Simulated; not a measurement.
## 3-layer 1T-SnS2 (AA) in a perpendicular field

Wanted: the out-of-plane response of the 3-layer 1T-SnS2 (AA). A positive field points along +c.

Method: plane-wave DFT, PBE-D3(BJ), built-in PAW.

**1. Starting point**

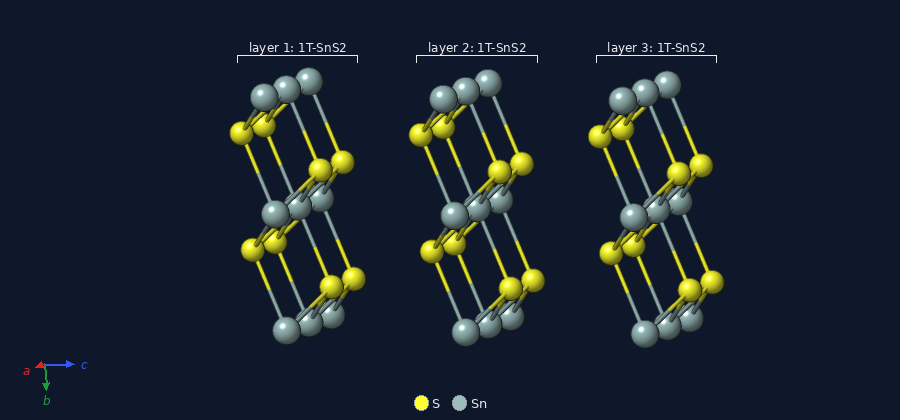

The cell as given, from the side, with the c axis across the page (sulfur yellow, tin teal). 2×2×1 cells are drawn. Some periodic images of atoms are drawn too.

The cell holds 9 atoms: 6 S and 3 Sn. Cell: a = 3.700 Å, b = 3.700 Å, c = 53.846 Å, α = 90.0°, β = 90.0°, γ = 120.0°. Regions: layer 1: 1T-SnS2, 3 atoms (2 S and 1 Sn); layer 2: 1T-SnS2, 3 atoms (2 S and 1 Sn); layer 3: 1T-SnS2, 3 atoms (2 S and 1 Sn). Vacuum lies along c.

**2. Relaxation**

The starting cell is a guess, so the in-plane lattice and the atoms are relaxed first, with the slab cut off from its images along the normal.

input.yaml reads:

```yaml
crystal:
  lattice:
    - [3.7, 0.0, 0.0]
    - [-1.85, 3.204293994, 0.0]
    - [0.0, 0.0, 53.84550053]
  atoms:
    - { symbol: S, position: [0.6666666667, 0.3333333333, 0.3937190627] }
    - { symbol: Sn, position: [0.0, 0.0, 0.4105743879] }
    - { symbol: S, position: [0.3333333333, 0.6666666667, 0.4274297131] }
    - { symbol: S, position: [0.6666666667, 0.3333333333, 0.4831446748] }
    - { symbol: Sn, position: [0.0, 0.0, 0.5] }
    - { symbol: S, position: [0.3333333333, 0.6666666667, 0.5168553252] }
    - { symbol: S, position: [0.6666666667, 0.3333333333, 0.5725702869] }
    - { symbol: Sn, position: [0.0, 0.0, 0.5894256121] }
    - { symbol: S, position: [0.3333333333, 0.6666666667, 0.6062809373] }
  periodic: [true, true, false]
kpoints:
  mp_grid: { grid: [12, 12, 1] }
hamiltonian:
  xc: pbe
  dispersion: d3bj
scf:
  occupations: { method: fermi_dirac, width: 0.05 }
  convergence: { dr2_threshold: 1.0e-09 }
relax:
  f_tol: 0.004
  max_steps: 90
  cell: {}
output:
  write_potential: true
  write_density: true
  volumetric_format: npy
```

Launch:

```
dft run input.yaml --threads 4 --pin off --max-ram 8192MiB --backend cpu --events-out ev --progress --plain --runs-dir out
```

Numbers of over 12 decimals in the logs are rounded to 6 here.

Log:

```text
Warning: relax.cell: scf.convergence.dr2_threshold = 1e-9 eV is looser than the 1.95690676886e-10 eV advised for a relaxation that steers and ends on the stress (1e-10 eV for each atom of the cell: 9, times the square of relax.cell.stress_2d_tol = 0.05 N/m over 21.4 Å (the atoms' height at the walk's start and 5 Å past either face), 2.331e-2 GPa, over a crystal's default 0.05). What an SCF threshold leaves in a stress goes as its square root, and in the free energy as the threshold itself, and one threshold admits the most on a small cell: [figures from the program's tests cut] Set scf.convergence.dr2_threshold to 1.95690676886e-10 eV or tighter. [rest of the remark cut]
Engine: dft, x86_64-unknown-linux-gnu
Pseudopotentials: kind: paw
Pseudopotential: S, paw, valence charge 6, recommended cutoff 420 eV (normal), S.paw
Pseudopotential: Sn, paw, valence charge 14, recommended cutoff 420 eV (normal), Sn.paw
Functional definition: PBE
  parameter kappa = 0.804
  parameter beta = 0.066725
  exchange = pbe_x(kappa = kappa, mu = beta*pi^2/3)
  correlation = pbe_c(beta = beta)
Crystal: 9 atoms, lattice volume = 638.386 Å³
Basis set: ecut = 420 eV, 12527 PW (Γ), exchange–correlation on 50×50×720 points (8 copies of the dense FFT grid, shifted against one another)
Bands: 48, of which v1, the nominal top of the filled ones, is band 39 counted from 1 (38 counted from 0)
Symmetry: 12 space group operations
Space group: P-3m1 (ITA 164), of the structure as read, at distance tolerance 8.6e-5 Å
k-points: 19 of 144
Non-local potential: S, projectors of the file, l = 0: 2, l = 1: 2, l = 2: 2
Non-local potential: Sn, projectors of the file, l = 0: 2, l = 1: 2, l = 2: 2, l = 3: 2
PAW form: soft (Blöchl's): semilocal exchange-correlation on the pseudo side does not see the compensation charge
PAW one-centre angular grid: S, 110 points (default); XC on 64 Gauss nodes
PAW one-centre angular grid: Sn, 590 points (default); XC on 64 Gauss nodes
Initial density: superposition of atomic densities (neutral atoms: chi_scale 0, normalization atom), corrected by the library's trained network
Initial wavefunctions: pseudopotential atomic-orbital guess
Functional: x = pbe(κ = 0.804, μ = 0.219515), c = pbe(β = 0.066725)
SCF iter   1: F=—  HF=-23480.479505 eV  |F-HF|=—  |Δ(HF+E_count)|=         —  Δρ=2.43e-3  dr2=5.48e-2  ethr=1.77e-3  ⟨swp⟩=24.2  Hψ=8197  notcnv=0  defer=8
preconditioner: auto → Resta (q_TF=auto, 1.922 Å⁻¹)  ε∞=1.6  [insulator: Δε(μ)=1.201 eV  Ē_g=16.503 eV  σ=0.050 eV  W_gap=1.00  n_scr=32 (ndim 8)  ℏωp=13.0 eV  f_vac=0.718  D(μ)=0.00/eV (n_scr^D=0)  ε∞_Penn≈1.6  vacuum switching on, ρ_ref=2.0e-2 e/Å³]
SCF iter   2: F=—  HF=-23480.458703 eV  |F-HF|=—  |Δ(HF+E_count)|=   2.08e-2  Δρ=8.08e-4  dr2=4.43e-3  ethr=7.03e-5  ⟨swp⟩=3.5  Hψ=2321  notcnv=0  defer=50
SCF iter   3: F=—  HF=-23480.459219 eV  |F-HF|=—  |Δ(HF+E_count)|=   5.16e-4  Δρ=3.97e-4  dr2=3.77e-3  ethr=5.68e-6  ⟨swp⟩=3.9  Hψ=2402  notcnv=0  defer=51
SCF iter   4: F=—  HF=-23480.459090 eV  |F-HF|=—  |Δ(HF+E_count)|=   1.29e-4  Δρ=2.18e-4  dr2=3.82e-4  ethr=4.83e-6  ⟨swp⟩=2.8  Hψ=1323  notcnv=0  defer=49
SCF iter   5: F=—  HF=-23480.459419 eV  |F-HF|=—  |Δ(HF+E_count)|=   3.29e-4  Δρ=6.28e-5  dr2=3.31e-5  ethr=4.90e-7  ⟨swp⟩=3.8  Hψ=1918  notcnv=0  defer=49
SCF iter   6: F=—  HF=-23480.459547 eV  |F-HF|=—  |Δ(HF+E_count)|=   1.28e-4  Δρ=1.43e-5  dr2=1.29e-6  ethr=4.24e-8  ⟨swp⟩=3.2  Hψ=2006  notcnv=0  defer=49
SCF iter   7: F=—  HF=-23480.459588 eV  |F-HF|=—  |Δ(HF+E_count)|=   4.09e-5  Δρ=3.91e-6  dr2=9.84e-8  ethr=1.65e-9  ⟨swp⟩=3.5  Hψ=2290  notcnv=0  defer=49
SCF iter   8: F=—  HF=-23480.459588 eV  |F-HF|=—  |Δ(HF+E_count)|=   2.05e-7  Δρ=1.01e-6  dr2=6.96e-9  ethr=1.26e-10  ⟨swp⟩=2.9  Hψ=1791  notcnv=0  defer=49
SCF iter   9: F=-23480.459588 eV  HF=-23480.459588 eV  |F-HF|=1.71e-10  |Δ(HF+E_count)|=   2.55e-8  Δρ=3.13e-7  dr2=8.31e-10  ethr=1.28e-12  ⟨swp⟩=14.1  Hψ=8699  notcnv=0
SCF 1 converged in 9 iterations: F = -23480.459588 eV  dr2 = 8.31e-10
  greatest PAW one-centre occupation: 0.994 electrons in one spin orbital (limit 2), on the Sn atom at site 4 (counted from 0), in its partial waves of l = 2
relax step   1: F+E_penalty+E_count = -23480.45958832 eV  Δ(F+E_penalty+E_count) = +0.000e0 eV  max|allowed force component| = 6.119e0 eV/Å  Δτ_max = 0.0000 Å  P = +73.956 N/m  Ω = 638.386 Å³  fix = [c, alpha, beta]  reactions: c +0.000 N/m  (9 SCF iters, accepted)
Crystal: 9 atoms, lattice volume = 667.045 Å³
Basis set: ecut = 420 eV, 13067 PW (Γ), exchange–correlation on 50×50×720 points (8 copies of the dense FFT grid, shifted against one another)
Initial density: handed on by an earlier stage of this run
Initial wavefunctions: those handed on with the density
iter 1 solved again at ethr=6.89e-4 eV; its pass at ethr=3.10e-3 eV (dr2=5.37e-1 eV) is discarded
SCF iter   1: F=—  HF=-23487.511711 eV  |F-HF|=—  |Δ(HF+E_count)|=         —  Δρ=7.17e-3  dr2=5.36e-1  ethr=6.89e-4  ⟨swp⟩=3.7  Hψ=6754  notcnv=0  defer=3
preconditioner: auto → Resta (q_TF=auto, 1.908 Å⁻¹)  ε∞=1.6  [insulator: Δε(μ)=0.791 eV  Ē_g=15.918 eV  σ=0.050 eV  W_gap=1.00  n_scr=32 (ndim 8)  ℏωp=12.7 eV  f_vac=0.714  D(μ)=0.00/eV (n_scr^D=0)  ε∞_Penn≈1.6  vacuum switching on, ρ_ref=1.8e-2 e/Å³]
SCF iter   2: F=—  HF=-23487.373966 eV  |F-HF|=—  |Δ(HF+E_count)|=   1.38e-1  Δρ=3.04e-3  dr2=3.35e-2  ethr=6.87e-4  ⟨swp⟩=5.4  Hψ=1827  notcnv=0  defer=8
SCF iter   3: F=—  HF=-23487.377369 eV  |F-HF|=—  |Δ(HF+E_count)|=   3.40e-3  Δρ=1.51e-3  dr2=2.22e-2  ethr=4.29e-5  ⟨swp⟩=4.4  Hψ=2324  notcnv=0  defer=24
SCF iter   4: F=—  HF=-23487.377475 eV  |F-HF|=—  |Δ(HF+E_count)|=   1.06e-4  Δρ=8.57e-4  dr2=1.68e-2  ethr=2.85e-5  ⟨swp⟩=3.6  Hψ=1641  notcnv=0  defer=50
SCF iter   5: F=—  HF=-23487.375672 eV  |F-HF|=—  |Δ(HF+E_count)|=   1.80e-3  Δρ=2.76e-4  dr2=1.25e-3  ethr=2.16e-5  ⟨swp⟩=3.1  Hψ=1155  notcnv=0  defer=52
SCF iter   6: F=—  HF=-23487.375512 eV  |F-HF|=—  |Δ(HF+E_count)|=   1.60e-4  Δρ=6.02e-5  dr2=6.51e-5  ethr=1.61e-6  ⟨swp⟩=3.2  Hψ=1582  notcnv=0  defer=50
SCF iter   7: F=—  HF=-23487.375461 eV  |F-HF|=—  |Δ(HF+E_count)|=   5.13e-5  Δρ=2.00e-5  dr2=3.21e-6  ethr=8.34e-8  ⟨swp⟩=3.2  Hψ=1881  notcnv=0  defer=50
SCF iter   8: F=—  HF=-23487.375495 eV  |F-HF|=—  |Δ(HF+E_count)|=   3.38e-5  Δρ=7.71e-6  dr2=6.37e-7  ethr=4.12e-9  ⟨swp⟩=3.1  Hψ=2101  notcnv=0  defer=48
SCF iter   9: F=—  HF=-23487.375495 eV  |F-HF|=—  |Δ(HF+E_count)|=   9.15e-8  Δρ=3.42e-6  dr2=1.53e-7  ethr=8.17e-10  ⟨swp⟩=3.2  Hψ=1733  notcnv=0  defer=48
[...]
relax step   8: F+E_penalty+E_count = -23490.93865680 eV  Δ(F+E_penalty+E_count) = -5.007e-2 eV  max|allowed force component| = 3.286e-2 eV/Å  Δτ_max = 0.1958 Å  P = +0.327 N/m  Ω = 629.164 Å³  energy of the carried Pulay correction = +1.802e-3 eV  fix = [c, alpha, beta]  reactions: c +0.000 N/m  (12 SCF iters, accepted)
relax step   9: F+E_penalty+E_count = -23490.95310514 eV  Δ(F+E_penalty+E_count) = -1.445e-2 eV  max|allowed force component| = 1.380e-2 eV/Å  Δτ_max = 0.1448 Å  P = +0.445 N/m  Ω = 626.615 Å³  energy of the carried Pulay correction = +2.305e-3 eV  fix = [c, alpha, beta]  reactions: c +0.000 N/m  (10 SCF iters, accepted)
relax step  10: F+E_penalty+E_count = -23490.95274150 eV  Δ(F+E_penalty+E_count) = +3.636e-4 eV  max|allowed force component| = 6.156e-2 eV/Å  Δτ_max = 0.0473 Å  P = -0.090 N/m  Ω = 629.639 Å³  energy of the carried Pulay correction = +1.709e-3 eV  fix = [c, alpha, beta]  reactions: c -0.000 N/m  (9 SCF iters, accepted)
relax step  11: F+E_penalty+E_count = -23490.95440409 eV  Δ(F+E_penalty+E_count) = -1.663e-3 eV  max|allowed force component| = 1.844e-3 eV/Å  Δτ_max = 0.0145 Å  P = -0.009 N/m  Ω = 627.900 Å³  energy of the carried Pulay correction = +2.051e-3 eV  fix = [c, alpha, beta]  reactions: c -0.000 N/m  (8 SCF iters, accepted)
relax step  12: F+E_penalty+E_count = -23490.95445184 eV  Δ(F+E_penalty+E_count) = -4.774e-5 eV  max|allowed force component| = 4.502e-4 eV/Å  Δτ_max = 0.0073 Å  P = -0.000 N/m  Ω = 627.751 Å³  energy of the carried Pulay correction = +2.080e-3 eV  fix = [c, alpha, beta]  reactions: c -0.000 N/m  (8 SCF iters, accepted)
relax step  13: F+E_penalty+E_count = -23490.95359433 eV  Δ(F+E_penalty+E_count) = +8.575e-4 eV  max|allowed force component| = 4.911e-4 eV/Å  Δτ_max = 0.0000 Å  P = -0.100 N/m  Ω = 627.751 Å³  fix = [c, alpha, beta]  reactions: c -0.000 N/m  stress off target by 9.97e-2 N/m on what of the cell is left free  SCF on the basis re-selected at this cell (its energy is not comparable with the rows above)  (6 SCF iters)
relax step  14: F+E_penalty+E_count = -23490.95365549 eV  Δ(F+E_penalty+E_count) = -6.116e-5 eV  max|allowed force component| = 1.591e-3 eV/Å  Δτ_max = 0.0030 Å  P = -0.026 N/m  Ω = 627.352 Å³  energy of the carried Pulay correction = +3.404e-5 eV  fix = [c, alpha, beta]  reactions: c -0.000 N/m  (7 SCF iters, accepted)
iter 1 solved again at ethr=3.59e-7 eV; its pass at ethr=3.10e-3 eV (dr2=2.80e-4 eV) is discarded
SCF iter   1: F=—  HF=-23490.953477 eV  |F-HF|=—  |Δ(HF+E_count)|=         —  Δρ=1.35e-6  dr2=5.76e-9  ethr=3.59e-7  ⟨swp⟩=5.3  Hψ=10034  notcnv=0
eigensolver tolerance schedule: the retry pair's looser diagonalisation over-reported the residual by 48640.08 of it (diagonalisation noise at an unbounded share of the residual, at the tolerance the schedule requests for it); recorded, not acted on — ethr = c·dr2/N_el stays at c = 1.0e-1
SCF iter   2: F=—  HF=-23490.953621 eV  |F-HF|=—  |Δ(HF+E_count)|=   1.44e-4  Δρ=8.84e-7  dr2=4.40e-9  ethr=7.38e-12  ⟨swp⟩=7.2  Hψ=4491  notcnv=0
SCF iter   3: F=—  HF=-23490.953621 eV  |F-HF|=—  |Δ(HF+E_count)|=  9.46e-10  Δρ=5.84e-7  dr2=1.32e-9  ethr=5.64e-12  ⟨swp⟩=1.8  Hψ=1003  notcnv=0
SCF iter   4: F=-23490.953621 eV  HF=-23490.953621 eV  |F-HF|=2.62e-10  |Δ(HF+E_count)|=  1.31e-10  Δρ=4.31e-7  dr2=7.17e-10  ethr=1.28e-12  ⟨swp⟩=17.9  Hψ=7942  notcnv=0
SCF 15 converged in 4 iterations: F = -23490.953621 eV  dr2 = 7.17e-10
relax step  15: F+E_penalty+E_count = -23490.95362098 eV  Δ(F+E_penalty+E_count) = +3.451e-5 eV  max|allowed force component| = 1.586e-3 eV/Å  Δτ_max = 0.0000 Å  P = -0.026 N/m  Ω = 627.352 Å³  fix = [c, alpha, beta]  reactions: c -0.000 N/m  stress off target by 2.57e-2 N/m on what of the cell is left free  SCF on the basis re-selected at this cell (its energy is not comparable with the rows above)  (4 SCF iters)
basis re-selected at this cell: Δ(F+E_penalty+E_count) = +3.451e-5 eV, ΔP = +0.000 N/m vs the last step (what re-selecting the basis moved, of the pressure what is left beyond the Pulay correction that the steps carried, after the strain that the cell walked since its last selection, with what the two solves' SCF thresholds leave and, on support functions, any second-order correction that the steps lacked; it is no m [...]
WARN: The input density's exchange-correlation potential varies sharply where the density is thin. Do not read a vacuum level from v_tot or v_xc, or from such a field of the output density. On a cell that repeats whose density bears no net charge and no dipole along the vacuum's axis use v_es (v_loc + v_h of the components); under efield.dipole_correction with no amplitude use v_es + v_field, which holds any external [...]
SCF converged after 4 iterations
Free energy (F): -23490.953621 eV
Harris-Foulkes:  -23490.953621 eV  (|F-HF|=2.62e-10)
Internal energy: -23490.953621 eV  (E = F + TS)
E sigma→0 (E₀):  -23490.953621 eV
Entropy (-TS):   -0.000000 eV (-0.000 meV/atom)
Fermi energy:    -5.911722 eV
--- Per-component energies (eV) ---
  E_band       = -1378.642351
  E_kinetic    = 1201.020357
  E_local      = -374641.251792  (includes V_loc(G=0)·N_el)
  E_nonlocal   = 80.984515
  E_hartree    = 186955.610711
  E_xc         = -1723.885720
  E_vxc        = -805.911494  (∫ρ·V_xc dr)
  E_paw        = -16029.625940  (= ΣΔE_a)
  E_vpaw       = -1124.700019  (= ΣTr[D̂ρ^β])
  E_aug_tail   = 0.000008  (compensation charges beyond the density's cutoff)
  E_ewald      = 180668.841969
  E_disp       = -2.647731  (pairwise vdW)
  E_smearing   = -0.000000  (= −TS)
  E_closure    = -0.000000  (closes the sum)
  Σ components = -23490.953621   (vs F -23490.953621, Δ=0.00e0)
--- Forces (eV/Å), atoms counted from 1 ---
  atom   1  S      0.00000000    -0.00000000     0.00102519
  atom   2  Sn    -0.00000000     0.00000000     0.00016668
  atom   3  S      0.00000000     0.00000000    -0.00106811
  atom   4  S      0.00000000    -0.00000000     0.00158596
  atom   5  Sn    -0.00000000     0.00000000     0.00000000
  atom   6  S      0.00000000     0.00000000    -0.00158596
  atom   7  S      0.00000000    -0.00000000     0.00106811
  atom   8  Sn    -0.00000000    -0.00000000    -0.00016668
  atom   9  S     -0.00000000     0.00000000    -0.00102519
  max |Σ_I F_I| component: 5.78e-19 eV/Å
--- 2D stress c σ (N/m, compression-positive) ---
       -0.025676       0.000000       0.000000
        0.000000      -0.025676       0.000000
        0.000000       0.000000      -0.000000
  P = ½ c Tr σ = -0.0257 N/m
--- Band table (eV; the first three rows and the last of 19) ---
  k-point 0: bands = [... 35 lower, -6.8867, -6.8766, -6.8474, -6.8474, -4.6408, -4.1908, -3.7458, -2.9766, ... 5 higher]
  k-point 1: bands = [... 35 lower, -6.9023, -6.8187, -6.7807, -6.7703, -4.2353, -3.9577, -3.6930, -2.5868, ... 5 higher]
  k-point 2: bands = [... 35 lower, -6.9083, -6.8009, -6.7563, -6.7287, -3.9831, -3.8421, -3.7061, -2.1682, ... 5 higher]
  k-point 18: bands = [... 35 lower, -7.4386, -7.4386, -7.0458, -7.0458, -4.5424, -4.1473, -3.7579, -1.1209, ... 5 higher]
  the weakly bound empty levels are not read free of the cell's end (no_gap_told)
--- Relaxed structure (13 steps of the walk, 13 accepted, 2 SCFs on fresh bases) ---
  F+E_penalty+E_count = -23490.95362098 eV   max|allowed force component| = 1.586e-3 eV/Å   (the final SCF, on the basis selected at the relaxed cell)
  cell:  # Å, volume = 627.3522 Å³
    - [3.667885, 0.0, 0]
    - [-1.833942, 3.176481, 0]
    - [0, 0, 53.84550053]
  atoms:
    - { symbol: S, position: [0.666667, 0.333333, 0.364482] }
    - { symbol: Sn, position: [-1.9992134107707554e-17, 0, 0.392014] }
    - { symbol: S, position: [0.333333, 0.666667, 0.419500] }
    - { symbol: S, position: [0.666667, 0.333333, 0.472529] }
    - { symbol: Sn, position: [0, 0, 0.500000] }
    - { symbol: S, position: [0.333333, 0.666667, 0.527471] }
    - { symbol: S, position: [0.666667, 0.333333, 0.580500] }
    - { symbol: Sn, position: [1.9992134107707554e-17, 0, 0.607986] }
    - { symbol: S, position: [0.333333, 0.666667, 0.635518] }
```

Elapsed: 6.4 min, on 4 threads of Intel Xeon at 2.50GHz (Skylake/Cascade Lake), shared host; peak memory 1.5 GiB; 23 min of CPU time.

Step by step:

| step | energy less that of the first step (eV) | largest force component (eV/Å) | volume (Å³) |
| --- | --- | --- | --- |
| 1 | 0.0000 | 6.1187 | 638.39 |
| 2 | -6.9159 | 3.3150 | 667.05 |
| 3 | -9.4283 | 1.5540 | 664.17 |
| 4 | -10.0180 | 0.3522 | 654.98 |
| 5 | -10.2063 | 0.2128 | 650.48 |
| 6 | -10.3374 | 0.1222 | 643.25 |
| 7 | -10.4290 | 0.0814 | 635.59 |
| 8 | -10.4791 | 0.0329 | 629.16 |
| 9 | -10.4935 | 0.0138 | 626.62 |
| 10 | -10.4932 | 0.0616 | 629.64 |
| 11 | -10.4948 | 0.0018 | 627.90 |
| 12 | -10.4949 | 0.0004 | 627.75 |
| 13* | -10.4940 | 0.0005 | 627.75 |
| 14 | -10.4941 | 0.0016 | 627.35 |
| 15* | -10.4940 | 0.0016 | 627.35 |

Relaxation steps marked * repeat the geometry before them on a plane-wave basis chosen anew for their cell, so energy and pressure can jump there.

The run keeps the 12 symmetry operations that it works with, so distortions that break them were not tested.

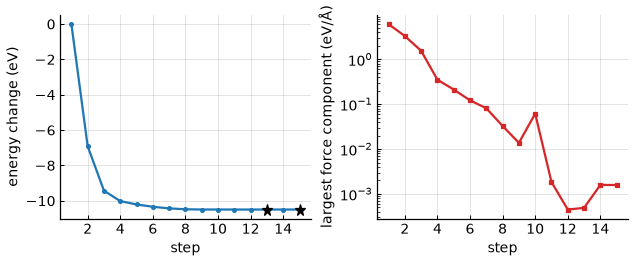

Energy and largest force along the relaxation. Stars mark steps on a basis chosen anew.

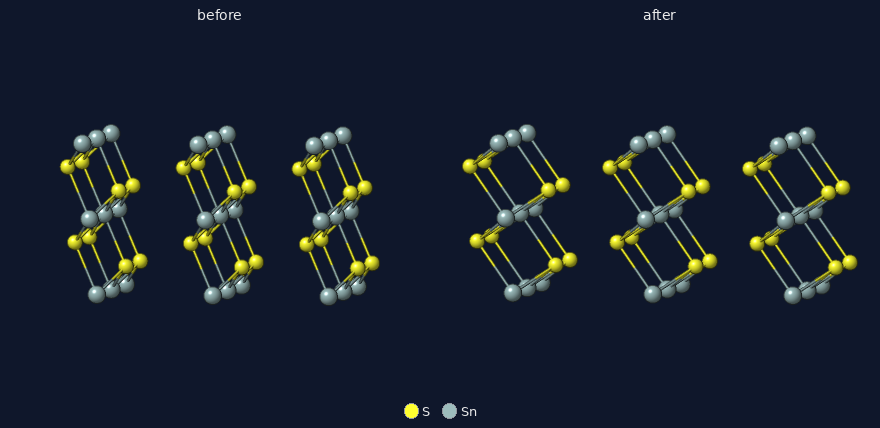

The structure before and after the relaxation, drawn at the same scale.

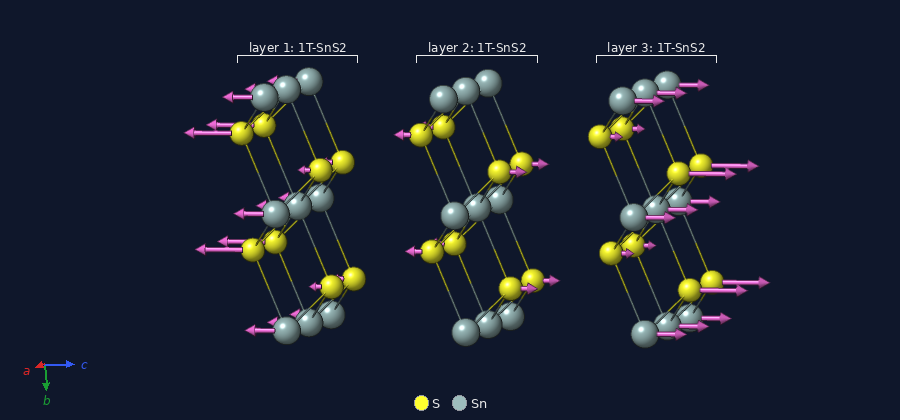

Displacements in the relaxation, scaled, measured against the changing cell; the longest in the cell stands for 1.57 Å. 2×2×1 cells are drawn. Some periodic images of atoms are drawn too.

| cell as run | before | after | change |
| --- | --- | --- | --- |
| a (Å) | 3.700 | 3.668 | -0.9 % |
| b (Å) | 3.700 | 3.668 | -0.9 % |

The atoms that moved most (Å, along periodic axes as changes of fractional coordinates times the final cell, across vacuum about the mean position):

| atom | dx | dy | dz | length |
| --- | --- | --- | --- | --- |
| S9 | 0.000 | 0.000 | 1.574 | 1.574 |
| S1 | 0.000 | 0.000 | -1.574 | 1.574 |
| Sn2 | 0.000 | 0.000 | -0.999 | 0.999 |
| Sn8 | 0.000 | 0.000 | 0.999 | 0.999 |
| S6 | 0.000 | 0.000 | 0.572 | 0.572 |
| S4 | 0.000 | 0.000 | -0.572 | 0.572 |
| S7 | 0.000 | 0.000 | 0.427 | 0.427 |
| S3 | 0.000 | 0.000 | -0.427 | 0.427 |

The lattice constant a goes from 3.700 to 3.668 Å.

(Continued in part 2 of 3.)

[Logs are printed without paths, hosts, clocks, repeated set-up lines and the standing remarks that a program may print on its own settings, such as how far it seeks lower states.]

[Hosts, paths, dates, database ids (printed as entryN), source tags and the programs' standing remarks are cut or masked in the printed files.]

[Maps of the electrostatic potential energy from the program leave out the sawtooth potential of an applied field or a dipole correction, so their vacuum need not be flat; planar profiles and work functions include it.]
